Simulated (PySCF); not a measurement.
**C$_{4}$H$_{11}$FO$_{2}$Si (SMILES CC(C)[Si](O)(O)CF): density, localisation and related maps**

Input

```
{"job": {"kind": "nmr", "xc": "PBE0", "basis": "pcSseg-1"}, "charge": 0, "multiplicity": 1}
C     -1.487496    -1.266715    -0.076390
C     -0.919669     0.039487     0.481812
C     -1.446370     1.220719    -0.336636
Si     0.991097     0.010594     0.579202
O      1.556417    -1.203574     1.497456
O      1.565957     1.391381     1.236345
C      1.788160    -0.321643    -1.133335
F      1.468221     0.685564    -2.030818
H     -1.209976    -1.385676    -1.120998
H     -2.574575    -1.268016    -0.013501
H     -1.107538    -2.120717     0.478976
H     -1.304384     0.152499     1.503234
H     -2.534659     1.205594    -0.365976
H     -1.132762     2.167822     0.097416
H     -1.077937     1.173109    -1.358420
H      1.611126    -1.096106     2.443713
H      1.472650     2.219402     0.773249
H      1.453536    -1.253563    -1.589405
H      2.878397    -0.340910    -1.073385
```

Command:

```sh
OMP_NUM_THREADS=1 python probes_run.py task.json out
```

Geometry: GFN2-xTB.

These are results of PBE0/pcSseg-1, SCF density, gas phase, non-relativistic (PySCF 2.14.0), not measurements.

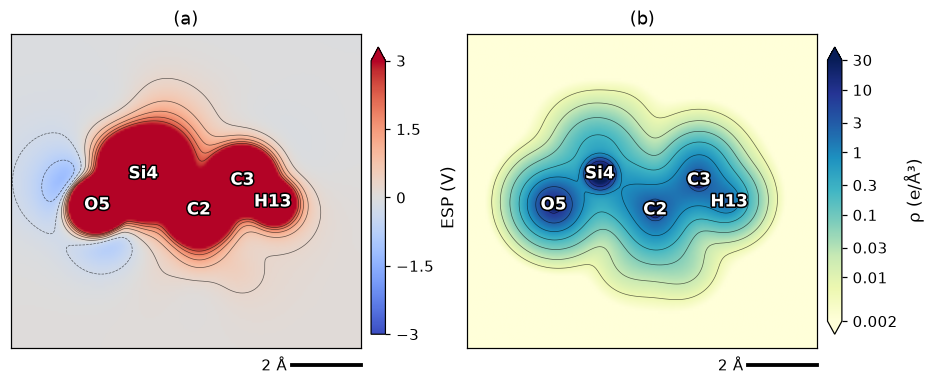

Figure 1. (a) electrostatic potential; (b) total electron density on the plane of atoms C2, C3 and H13.

**Read the bonding off the picture.**

The plane passes through C, Si, O and H nuclei. C–C (1.53 Å): the density is about 1.6 e/Å³ at the midpoint. Si–O (1.62 Å): ρ is about 1.2 e/Å³ halfway. C–Si (1.91 Å): ρ is about 0.95 e/Å³ halfway. C–H (1.09 Å): ρ at the midpoint is about 2 e/Å³. In this plane, outside the dense part of the molecule, the potential is most negative (−1.2 V) near O5.

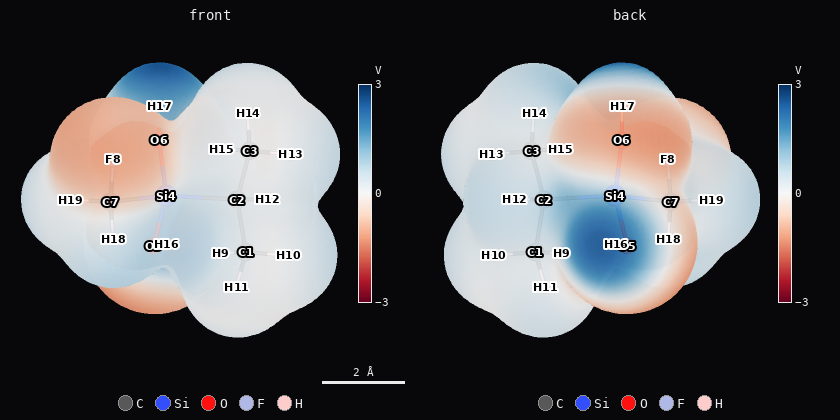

Figure 2. The electrostatic potential painted on the density surface at 0.002 e/bohr³, seen from the front and from behind; red is negative and blue positive.

**Where is the surface potential most negative and most positive?**

The most negative region (about −1.3 V) lies over O5 and O6, the most positive (about +2.5 V) over H16 and H17.

Time and hardware: the PBE0/pcSseg-1 NMR shielding run behind this (19 atoms in its input) took 46 s of wall time on one thread of Arm Neoverse V1, with a peak memory of 0.88 GiB. The host was shared, so the time is rough.
